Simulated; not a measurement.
# BrGeHNO (doublet): what the fields show

```xyz
5

Br   -3.8361   -0.2379   -1.7926
Ge   -1.8326    0.9284   -2.2263
N    -1.3215    0.9167   -0.3991
O    -0.2418    1.4505   -0.0394
H    -1.8937    0.4841    0.3489
```

Geometry: PBE0-D3(BJ)/def2-SVP.

All numbers below come from isolated molecule in a Gaussian basis; Kohn-Sham density functional theory, functional PBE0.

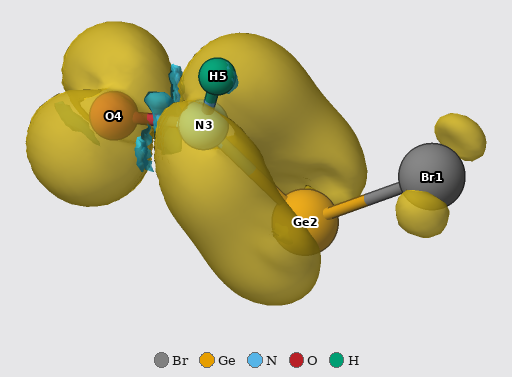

Figure 1. Isosurfaces of the spin density (α minus β) at +0.015 (yellow) and −0.015 e/Å³ (cyan), seen at an oblique angle.

> Which atoms carry the spin?

The unpaired spin (1 electron) lies mostly on O4 (about 0.5), N3 (about 0.3) and Ge2 (about 0.1), in electrons by Hirshfeld's partition.

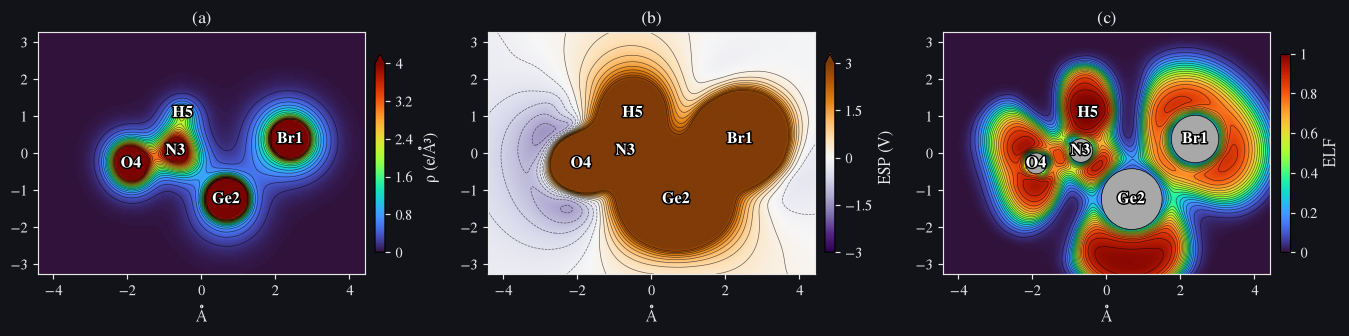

Figure 2. (a) total electron density; (b) molecular electrostatic potential; (c) ELF on the molecular plane. Grey discs cover the atomic cores in the ELF map.

> Read the bonding off the picture.

- Atoms in the plane: Br, Ge, N, O and H.
- N–O (1.26 Å): ρ is about 3.1 e/Å³ halfway; the ELF peaks at about 0.85 between the atoms; a covalent bond.
- Ge–N (1.90 Å): the density is about 0.88 e/Å³ at the midpoint; the ELF peaks at about 0.90 in the valence shell of N, 0.6 Å from its nucleus, and is about 0.50 at the midpoint.
- Ge–Br (2.36 Å): ρ is about 0.63 e/Å³ halfway; the ELF peaks at about 0.75 in the valence shell of Br, 1.0 Å from its nucleus, and is about 0.70 at the midpoint.
- N–H (1.04 Å): ρ is about 2.9 e/Å³ halfway; the ELF climbs to about 1 towards the hydrogen, as it does in any bond to H; a covalent bond by its length.
- The ELF also peaks beside O4 and Br1, away from the bonds: non-bonding electrons, paired or unpaired.
- In this plane, outside the dense part of the molecule, the potential is most negative (−1.4 V) near O4.

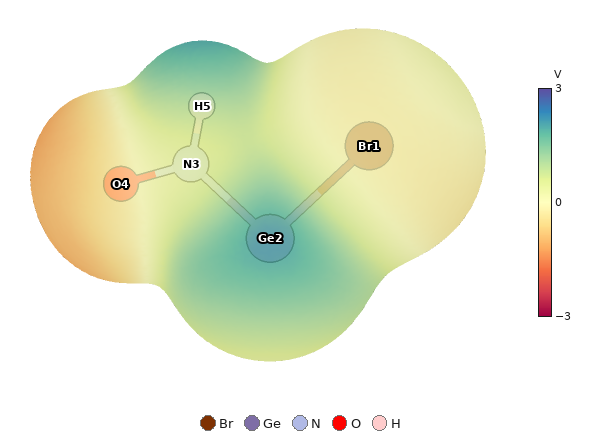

Figure 3. The electrostatic potential painted on the density surface at 0.002 e/bohr³, seen at a tilt; red is negative and blue positive.

> Which sites attract a positive test charge, and which a negative one?

A positive charge is drawn to the negative regions and a negative charge to the positive ones. The most negative region (about −1.2 V) lies over O4, the most positive (about +2.0 V) over Ge2 and H5. O4 is a likely acceptor of a hydrogen bond.

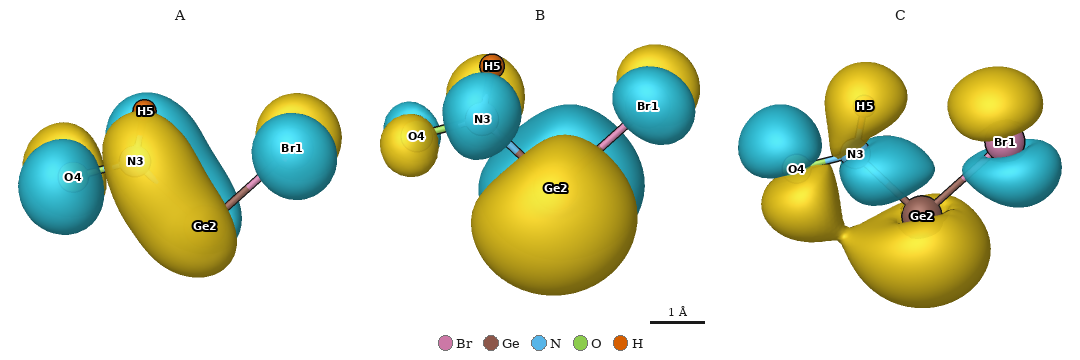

Figure 4. Three frontier orbitals at ±0.08 Å⁻³ᐟ² (yellow and cyan are the two phases), in no order.

> Which picture is the HOMO−1, the HOMO and the LUMO? All are α orbitals.

C is the HOMO−1 (α) (−7.75 eV). Its weight (Hirshfeld) is mainly on O4 (about 35 %), Ge2 (about 30 %), N3 (about 15 %), Br1 (about 15 %) and H5 (about 5 %); it is symmetric in the molecular plane (an in-plane orbital: σ, lone-pair or in-plane π type). A is the HOMO (α) (−7.02 eV). It lies mainly on O4 (about 35 %), N3 (about 35 %), Ge2 (about 15 %) and Br1 (about 10 %); it changes sign across the molecular plane (π type); π-bonding across Ge2–N3; π-antibonding (a node) across Br1–Ge2 and N3–O4. B is the LUMO (α) (−2.78 eV). By Hirshfeld shares it lies mainly on Ge2 (about 70 %), N3 (about 15 %) and Br1 (about 10 %); it changes sign across the molecular plane (π type).

> What is the gap between the highest occupied and lowest empty α orbitals?

4.24 eV between the orbital energies.

Cost: the run behind this (5 atoms in its input) took 16 s of wall time on 2 threads of Arm Neoverse V1. Launch command: `dft run input.yaml --threads 2 --pin off --max-ram 4350MiB --events-out events.jsonl --progress --plain --runs-dir runs`. The host was shared, and the program was a development build.
